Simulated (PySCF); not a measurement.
# C2H3AcN (Ac(MeCN)3+): the cost of one run

Computed with PySCF 2.14.0. Level: PBE0, Ac Stuttgart RSC 1997 with ECP60, N def2-SVP, C def2-SVP, H def2-SVP; scalar-relativistic core potentials, no spin–orbit coupling.

1 further run of the same task is left out (for a known fault of the program).

## (1) The starting structure

7 atoms, charge 3, spin multiplicity 1.

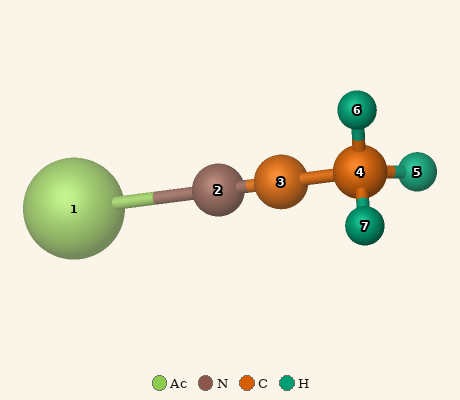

The starting geometry (actinium green, nitrogen brown, carbon orange, hydrogen teal); atoms are numbered from 1 in the order of the file.

As a file:

```xyz
7

Ac    0.0000    0.0000    0.0000
N     0.0000    0.0000    2.6700
C     0.0000    0.0000    3.8300
C     0.0000    0.0000    5.2900
H    -1.0277    0.0000    5.6533
H     0.5138   -0.8900    5.6533
H     0.5138    0.8900    5.6533
```

Formal oxidation states: Ac +3.

## (2) SCF at the start, singlet

File run.py (the lines that set the calculation):

```python
mol = gto.M(atom='''
Ac     0.00000     0.00000     0.00000
N      0.00000     0.00000     2.67000
C      0.00000     0.00000     3.83000
C      0.00000     0.00000     5.29000
H     -1.02770     0.00000     5.65330
H      0.51380    -0.89000     5.65330
H      0.51380     0.89000     5.65330''',
    basis={'Ac': 'Stuttgart RSC 1997', 'N': 'def2-SVP', 'C': 'def2-SVP', 'H': 'def2-SVP'},
    ecp={'Ac': 'Stuttgart RSC 1997'},
    charge=3, spin=0)
mf = dft.RKS(mol, xc='PBE0')
mf.grids.atom_grid = (50, 194)  # f atoms: unpruned, at least (60, 302)
mf = mf.density_fit()  # fitting sets: Ac AutoAux, N def2-universal-JKFIT, C def2-universal-JKFIT, H def2-universal-JKFIT
mf.conv_tol = 1e-08; mf.max_cycle = 55
mf.kernel(dm0)  # dm0: free metal ions and neutral atoms
```

Command:

```bash
$ OMP_NUM_THREADS=4 python run.py
```

**Question.** How long does this run take on 4 threads of Arm Neoverse N1, shared host, and how much memory does it need?

About 12 s, with a peak of 0.7 GiB.
